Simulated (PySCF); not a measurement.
## Electronic structure of C₆H₁₆N₂Si in real space

Input

```
{"job": {"kind": "nmr", "xc": "PBE0", "basis": "pcSseg-1"}, "charge": 0, "multiplicity": 1}
C     -3.317765     0.883103     0.412172
C     -2.585741    -0.312217     1.011357
N     -1.245908    -0.460136     0.458783
Si    -1.052487    -1.280167    -1.065660
N     -0.380254     0.233934     1.220352
C      0.839398     0.489605     1.017530
C      1.797807     0.166158    -0.096527
C      2.722130    -0.971448     0.344681
C      2.610758     1.412795    -0.446032
H     -4.297094     0.994624     0.870716
H     -2.743156     1.789899     0.584863
H     -3.442097     0.747755    -0.660032
H     -3.150504    -1.227857     0.827984
H     -2.475378    -0.172700     2.089145
H     -0.866870    -0.350953    -2.188331
H      0.057752    -2.226945    -0.964308
H     -2.307543    -2.005563    -1.248115
H      1.281867     1.053116     1.834256
H      1.247198    -0.150294    -0.986173
H      3.267650    -0.686119     1.242314
H      3.441689    -1.203666    -0.438212
H      2.146456    -1.867936     0.564850
H      1.953435     2.222730    -0.755758
H      3.184814     1.746518     0.416320
H      3.302909     1.199912    -1.258350
```

Launched as:

```sh
OMP_NUM_THREADS=1 python probes_run.py task.json out
```

Geometry: GFN2-xTB.

Level of theory: PySCF 2.14.0, PBE0/pcSseg-1, SCF density, gas phase, non-relativistic.

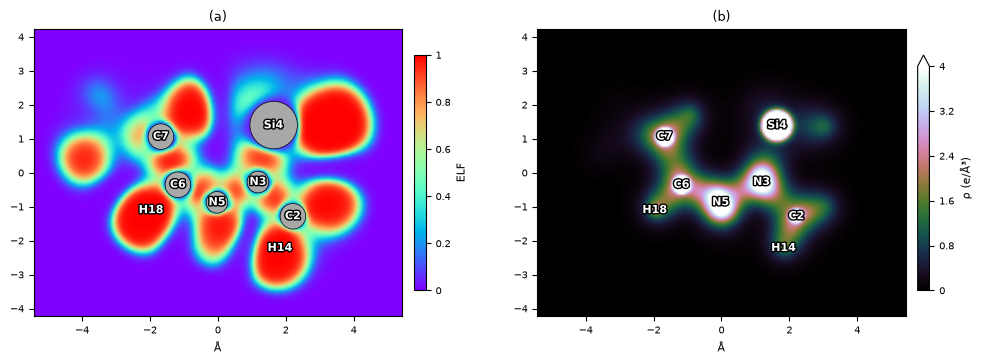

Figure 1. (a) ELF; (b) total electron density on the plane of atoms N5, C6 and C7. Grey discs cover the atomic cores in the ELF map.

> Read the bonding off the picture.

- The section cuts through C, N, Si and H sites.
- C–N (1.26 Å): the density is about 2.8 e/Å³ at the midpoint; the ELF peaks at about 0.90 between the atoms: a multiple bond.
- N–N (1.35 Å): the density is about 2.4 e/Å³ at the midpoint; the ELF peaks at about 0.90 between the atoms; localised, covalent bonding.
- C–C (1.50 Å): ρ is about 1.7 e/Å³ halfway; the ELF peaks at about 0.95 between the atoms, as expected for localised, covalent bonding.
- Si–N (1.74 Å): ρ at the midpoint is about 1.1 e/Å³; the ELF peaks at about 0.90 between the atoms, as expected for a polar covalent bond.
- C–H (1.09 Å): ρ is about 2 e/Å³ halfway; the ELF climbs to about 1 towards the hydrogen, as it does in any bond to H (a covalent bond by its length).
- The ELF also peaks beside N5, away from the bonds: lone-pair regions.

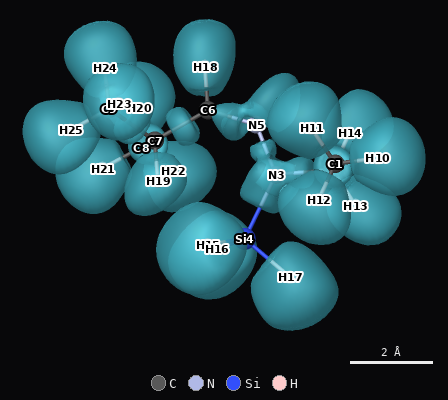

Figure 2. Isosurface of the ELF at 0.75 (cyan), seen at a tilt. Only the valence region is drawn (cores and ρ < 0.01 e/Å³ removed).

> Where are the electrons localised?

The ELF exceeds this value in four regions between bonded C–C atoms (shared pairs), 16 regions around hydrogen nuclei and two regions on N in which the atom's valence shell and bonds are merged.

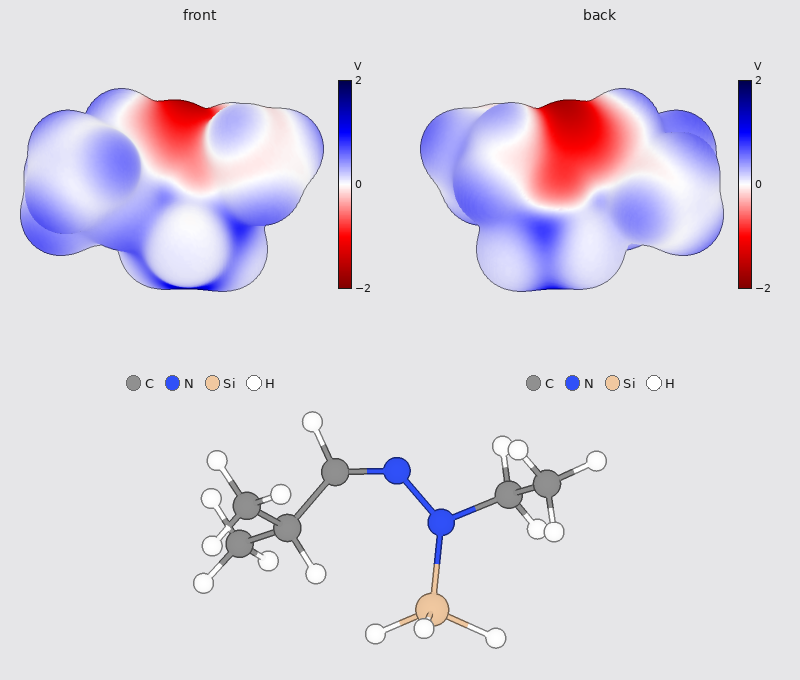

Figure 3. The molecular electrostatic potential painted on the density surface at 0.002 e/bohr³, seen from the front and from behind; the colour scale runs from red (negative) to blue (positive). The bare structure is drawn below in the same view.

> Which sites attract a positive test charge, and which a negative one?

A positive charge is drawn to the negative regions and a negative charge to the positive ones. The most negative region (about −1.6 V) lies over N5, the most positive (about +1.3 V) over Si4. N5 is a likely acceptor of a hydrogen bond.

> What dipole moment does the calculation give?

Its dipole moment is 1.09 D.

The PBE0/pcSseg-1 NMR shielding run behind this (25 atoms in its input) took 66 s of wall time on one thread of Arm Neoverse V1, with a peak memory of 1.1 GiB. The host was shared with other jobs.
